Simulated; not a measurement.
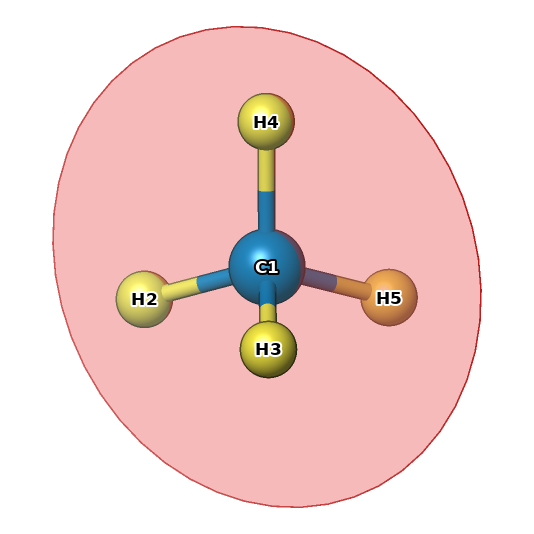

A disc through the centre of mass is drawn in. Depth is shown by fading: the farther an atom, the more it takes the colour of the background. Computed geometry: PBE0-D4/def2-TZVP optimisation.

> Is the plane of the disc a mirror plane of the structure?

Yes. The reflection leaves C1, H2, H4 in place and moves H3 ↔ H5. The point group is Td.

The PBE0-D4/def2-TZVP relaxation behind this (5 atoms in its input) took 1.1 s of wall time on 4 threads of Arm Neoverse V1. The host was shared with other jobs. The program was a development build.
